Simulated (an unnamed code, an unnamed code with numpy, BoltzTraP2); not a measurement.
## LiCuH2 (invented, CuAu-ordered zincblende type): hole mobility, acoustic against temperature, fitted and tested on a withheld row

System: LiCuH2 (invented, CuAu-ordered zincblende type), 1 Li, 1 Cu and 2 H in the cell, space group P-4m2. Cell as run: a = 2.760, b = 2.760, c = 4.109 Å, angles 90.0, 90.0, 90.0°, 4 atoms. From the study “LiCuH2 (invented, CuAu-ordered zincblende type): polar coupling, polarons and model mobilities”.

Method: DFT LDA, scalar-relativistic, plane waves, PAW (unnamed code). Settings shared by all rows: cutoff 420 eV. The relaxation-time mobilities include in-scattering, computed again from the inputs after a first pass without it. The continuum model cannot tell whether a carrier traps itself on a few atoms, as holes do in many halides and oxides. Two models stand side by side: the polaron model dresses the carrier and counts polar modes alone, while the relaxation-time model keeps the bare mass and adds acoustic and impurity scattering, so their mobilities need not agree. Hellwarth's formula also reads low where kT is well under the phonon energy, by about 3kT/2ħω. These are closed-form models on parabolic, isotropic bands, good for trends.

Models at n = N_ionised = 1e16 cm^-3; no intervalley or optical deformation scattering.

Computed values, one withheld:

```csv
temperature (K),"hole mobility, acoustic (cm²/Vs)"
100,14300
150,7800
200,5070
300,?
400,1790
500,1280
700,774
```

What hole mobility, acoustic should the row at temperature = 300 K hold? Fit a suitable law to the other rows.

**Law.** Phonon-limited mobilities often follow a power of the temperature over a limited range, a straight line of ln μ against ln T. Only rows from 200 K up are used. In symbols, ln μ = c0 + c1 ln T, with hole mobility, acoustic in cm²/Vs.

**Fit.** Least squares on 4 rows: the means are 6.01388 for ln T and 7.45683 for ln μ; the sums about the means are Sxx = 0.841449 and Sxy = -1.26272. So c1 = Sxy/Sxx = -1.5006 and c0 = 7.45683 − c1 × 6.01388 = 16.482.

```csv
temperature (K),ln T,ln μ,computed,fit,computed − fit
200,5.2983,8.5311,5070,5071.4,-1.4
400,5.9915,7.4900,1790,1792.1,-2.1
500,6.2146,7.1546,1280,1282.2,-2.2
700,6.5511,6.6516,774,773.9,0.1
```

The exponent is c1 = -1.5, so μ goes as T^-1.5 over this range. This recovers the T^(−3/2) law that the deformation-potential formula has built in.

**Prediction.** At temperature = 300 K, ln T = 5.7038, the fit gives ln μ = 7.9229, so the law predicts 2759.7 cm²/Vs. The computed value is 2760 cm²/Vs, within one unit of its last digit of the prediction. The row lies between fitted rows, so this is an interpolation.

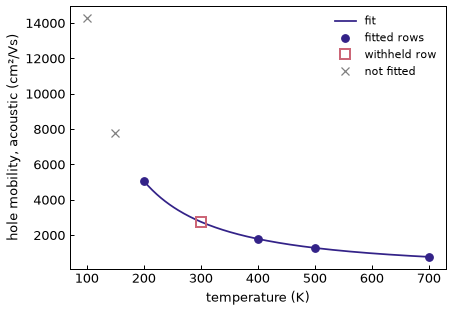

The rows, the fitted law and the withheld row.

Wall times in the study that this comes from, which may hold more runs than are used here (LDA, LiCuH2, 4 atoms), all on 2 threads of Arm Neoverse V2, shared host:

| program | run | k-mesh | cutoff | dense mesh | runs | wall time |
| --- | --- | --- | --- | --- | --- | --- |
| unnamed code | SCF | 6×6×4 | 420 eV | – | 1 | 0.91 s |
| unnamed code | cell relaxation | 6×6×6 | 420 eV | – | 1 | 6.8 s |
| unnamed code | cell relaxation | 12×12×10 | 420 eV | – | 2 | 16 s each |
| unnamed code | SCF, dense-mesh levels and bands, from a saved state | 12×12×10 | 420 eV | 18×18×12 | 1 | 13 s |
| unnamed code | SCF and states at listed k-points, from a saved state | 12×12×10 | 420 eV | – | 3 | 5.5 to 8.1 s each |
| BoltzTraP2 | BoltzTraP2 interpolation and integration | – | – | 18×18×12 | 1 | 6.6 s |
| unnamed code | relaxation of atoms and states at listed k-points | 10×10×8 | 420 eV | – | 6 | 8.3 to 15 s each |
| unnamed code | SCF | 10×10×8 | 420 eV | – | 3 | 3 to 4.5 s each |
| unnamed code | DFPT phonons | 12×12×10 | 420 eV | – | 1 | 2.8 min |

[Launcher and loader lines and one remark on files are left out of these logs.]

[Logs are printed without paths, hosts, clocks, repeated set-up lines and the standing remarks that a program may print on its own settings, such as how far it seeks lower states.]

[Hosts, paths, dates, database ids (printed as entryN), source tags and the programs' standing remarks are cut or masked in the printed files.]
